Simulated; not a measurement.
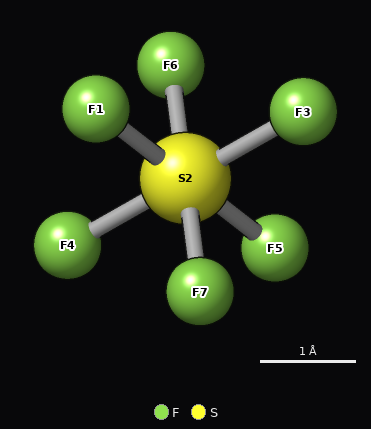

**Figure 1.** The input geometry (ball-and-stick view, seen at a tilt; atoms are numbered from 1 in the order of the input). Bond lengths as drawn: F–S 1.57 Å.

Geometry relaxation of SF$_{6}$

System: SF$_{6}$, SMILES FS(F)(F)(F)(F)F.
Method: PBE0/def2-SVP, RKS.

The geometry comes from this level: PBE0-D4/def2-TZVP. Figures and captions count atoms from 1; the log counts them from 0 in places.

The program's output:
```
The last accepted step is kept in runs//last_step.txt (removed where the run ends without a failure and the disk answers)
Functional definition: PBE0
  name "PBE0"
  parameter a = 0.25
  parameter kappa = 0.804
  parameter beta = 0.06672455060314922
  exchange = (1 - a)*pbe_x(kappa = kappa, mu = beta*pi^2/3) + a*exact_x
  correlation = pbe_c(beta = beta)
1022 factors; integrals over basis functions are off by at most 1.0e-4 eV
mean field evaluation 1: about -27089.4739 eV, gradient 7.4e1 eV
mean field evaluation 2: about -27080.8469 eV, gradient 1.1e2 eV
mean field evaluation 4: about -27097.9723 eV, gradient 3.9e-1 eV
mean field evaluation 8: about -27098.0452 eV, gradient 4.8e-3 eV
mean field -27098.04523285 eV, -995.8347945926 hartree, gradient 5.8e-5 eV, S^2 0.000000; 0 other end points of the search recorded, 0 dependent functions left out
the calculation of the forces begins
reference -27098.04523897 eV, -995.8347948175 hartree; 35, 35 occupied and 67, 67 virtual orbitals, 1022 factors
relax step   1: F+E_penalty+E_count = -27098.04523285 eV  Δ(F+E_penalty+E_count) = +0.000e0 eV  max|allowed force component| = 5.914e-1 eV/Å  Δτ_max = 0.0000 Å  (22 SCF iters, accepted)
these checks for a lower state are left out or cut short: starts, cluster_reference, orbital_swaps, neighbouring_geometries, increment
1022 factors; integrals over basis functions are off by at most 1.1e-4 eV
mean field evaluation 16: about -27098.0667 eV, gradient 8.6e-5 eV
mean field -27098.06673342 eV, -995.8355847237 hartree, gradient 7.5e-6 eV, S^2 0.000000; 0 other end points of the search recorded, 0 dependent functions left out
the calculation of the forces begins
reference -27098.06673949 eV, -995.8355849468 hartree; 35, 35 occupied and 67, 67 virtual orbitals, 1022 factors
relax step   2: F+E_penalty+E_count = -27098.06673342 eV  Δ(F+E_penalty+E_count) = -2.150e-2 eV  max|allowed force component| = 3.368e-1 eV/Å  Δτ_max = 0.0065 Å  (28 SCF iters, accepted)
these checks for a lower state are left out or cut short: starts, cluster_reference, orbital_swaps, neighbouring_geometries, increment
1022 factors; integrals over basis functions are off by at most 1.1e-4 eV
mean field -27098.07748783 eV, -995.8359799413 hartree, gradient 7.7e-6 eV, S^2 0.000000; 0 other end points of the search recorded, 0 dependent functions left out
the calculation of the forces begins
reference -27098.07749384 eV, -995.8359801618 hartree; 35, 35 occupied and 67, 67 virtual orbitals, 1022 factors
relax step   3: F+E_penalty+E_count = -27098.07748783 eV  Δ(F+E_penalty+E_count) = -1.075e-2 eV  max|allowed force component| = 1.211e-2 eV/Å  Δτ_max = 0.0087 Å  (27 SCF iters, accepted)
these checks for a lower state are left out or cut short: starts, cluster_reference, orbital_swaps, neighbouring_geometries, increment
1022 factors; integrals over basis functions are off by at most 1.1e-4 eV
mean field -27098.07750219 eV, -995.8359804687 hartree, gradient 6.0e-5 eV, S^2 0.000000; 0 other end points of the search recorded, 0 dependent functions left out
the calculation of the forces begins
reference -27098.07750819 eV, -995.8359806892 hartree; 35, 35 occupied and 67, 67 virtual orbitals, 1022 factors
relax step   4: F+E_penalty+E_count = -27098.07750219 eV  Δ(F+E_penalty+E_count) = -1.435e-5 eV  max|allowed force component| = 1.790e-4 eV/Å  Δτ_max = 0.0003 Å  (18 SCF iters, accepted)
1022 factors; integrals over basis functions are off by at most 1.1e-4 eV
mean field evaluation 32: about -27098.0775 eV, gradient 6.0e-5 eV
```

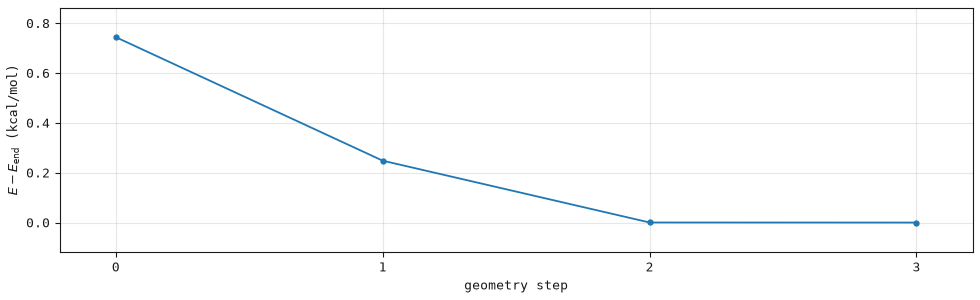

**Figure 2.** Progress of the relaxation, step by step (the first geometry is step 0 here and step 1 in the log).

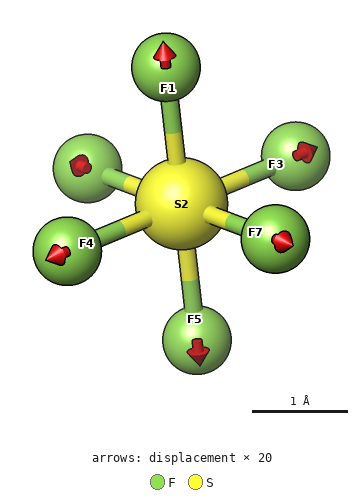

**Figure 3.** The starting structure with the displacements as red arrows, magnified 20 times (ball-and-stick view, seen at a tilt). The two geometries are laid on each other by the best rigid fit. The largest moves after the best rigid fit, 0.015 Å, are those of F1, F3, F4, F5, F6 and F7. S stays in place. Distances before and after: F1–S2 1.565 → 1.581 Å. The energy falls by 0.74 kcal/mol in 3 geometry steps. The largest force component goes from 0.59 to 0.00018 eV/Å. (Atoms are counted from 1 in the order of the input.)

```
mean field -27098.07750219 eV, -995.8359804687 hartree, gradient 6.0e-5 eV, S^2 0.000000; 1 other end points of the search recorded, 0 dependent functions left out
the calculation of the forces begins
reference -27098.07750819 eV, -995.8359806892 hartree; 35, 35 occupied and 67, 67 virtual orbitals, 1022 factors
Total energy: -27098.07750819 eV, -995.8359806892 hartree
Atom 0 at    -0.571618    -1.321345     0.652519 Å, force    -0.000008    -0.000179     0.000048 eV/Å
Atom 1 at    -0.000001    -0.000000     0.000000 Å, force    -0.000015     0.000020    -0.000001 eV/Å
Atom 2 at     1.176135     0.012664     1.055946 Å, force     0.000086     0.000010     0.000161 eV/Å
Atom 3 at    -1.176127    -0.012668    -1.055957 Å, force    -0.000169     0.000010    -0.000066 eV/Å
Atom 4 at     0.571603     1.321353    -0.652513 Å, force     0.000117     0.000106    -0.000097 eV/Å
Atom 5 at    -0.887950     0.867382     0.978608 Å, force    -0.000104     0.000109     0.000084 eV/Å
Atom 6 at     0.887949    -0.867386    -0.978602 Å, force     0.000092    -0.000076    -0.000128 eV/Å
Dipole moment:     0.000001    -0.000001     0.000000 e Å
```

Trajectory as extended XYZ (Å, eV, eV/Å), 4 frames, from step=1 to step=4:
```
7
Properties=species:S:1:pos:R:3:forces:R:3 step=1 energy=-27098.04523
F    -0.5660   -1.3084    0.6461   -0.2555  -0.5914   0.2918
S     0.0000    0.0000    0.0000   -0.0002   0.0002   0.0000
F     1.1646    0.0125    1.0456    0.5259   0.0058   0.4725
F    -1.1646   -0.0126   -1.0456   -0.5261  -0.0056  -0.4720
F     0.5660    1.3084   -0.6461    0.2558   0.5908  -0.2919
F    -0.8793    0.8589    0.9690   -0.3970   0.3881   0.4375
F     0.8793   -0.8589   -0.9690    0.3972  -0.3880  -0.4379
7
Properties=species:S:1:pos:R:3:forces:R:3 step=2 energy=-27098.06673
F    -0.5684   -1.3138    0.6488   -0.1455  -0.3368   0.1662
S     0.0000    0.0000    0.0000   -0.0001   0.0001   0.0000
F     1.1694    0.0126    1.0499    0.2994   0.0033   0.2691
F    -1.1694   -0.0126   -1.0500   -0.2996  -0.0032  -0.2687
F     0.5683    1.3138   -0.6488    0.1457   0.3364  -0.1662
F    -0.8829    0.8624    0.9730   -0.2261   0.2210   0.2491
F     0.8829   -0.8625   -0.9730    0.2262  -0.2209  -0.2494
7
Properties=species:S:1:pos:R:3:forces:R:3 step=3 energy=-27098.07749
F    -0.5715   -1.3211    0.6524   -0.0051  -0.0121   0.0059
S     0.0000    0.0000    0.0000    0.0000   0.0000   0.0000
F     1.1759    0.0127    1.0557    0.0107   0.0001   0.0097
F    -1.1759   -0.0127   -1.0557   -0.0108  -0.0001  -0.0096
F     0.5715    1.3211   -0.6524    0.0053   0.0120  -0.0060
F    -0.8878    0.8672    0.9784   -0.0081   0.0079   0.0089
F     0.8878   -0.8672   -0.9784    0.0081  -0.0079  -0.0090
7
Properties=species:S:1:pos:R:3:forces:R:3 step=4 energy=-27098.07750
F    -0.5716   -1.3213    0.6525    0.0000  -0.0002   0.0000
S     0.0000    0.0000    0.0000    0.0000   0.0000   0.0000
F     1.1761    0.0127    1.0559    0.0001   0.0000   0.0002
F    -1.1761   -0.0127   -1.0560   -0.0002   0.0000  -0.0001
F     0.5716    1.3214   -0.6525    0.0001   0.0001  -0.0001
F    -0.8880    0.8674    0.9786   -0.0001   0.0001   0.0001
F     0.8879   -0.8674   -0.9786    0.0001  -0.0001  -0.0001
```

This output came from the following input.

The input:
```yaml
crystal:
  periodic: [false, false, false]
  atoms:
    - {symbol: F, position_ang: [-0.566040, -1.308390, 0.646140]}
    - {symbol: S, position_ang: [-0.000000, 0.000000, -0.000000]}
    - {symbol: F, position_ang: [1.164640, 0.012530, 1.045590]}
    - {symbol: F, position_ang: [-1.164600, -0.012550, -1.045640]}
    - {symbol: F, position_ang: [0.565990, 1.308430, -0.646120]}
    - {symbol: F, position_ang: [-0.879260, 0.858880, 0.969040]}
    - {symbol: F, position_ang: [0.879260, -0.858900, -0.969010]}
basis:
  gaussian: {orbitals: def2-SVP}
relax: {}
hamiltonian: {xc: pbe0}
```

Run as:
```bash
dft run in.yaml --threads 1 --pin off --max-ram 3480MiB --events-out events.jsonl --progress --plain --runs-dir runs
```

Key numbers:

| quantity | value |
| --- | --- |
| outcome | converged |
| total energy | −995.835981 hartree |
| basis functions | 102 |
| largest force | 0.000 eV/Å |
| SCF solution under orbital rotations | stable |
| dipole moment | 0.00 D |
| hardware | 1 thread of Arm Neoverse V2, 112 GiB of memory available, shared host |
| wall time | 23 s |
| peak memory | 0.23 GiB |
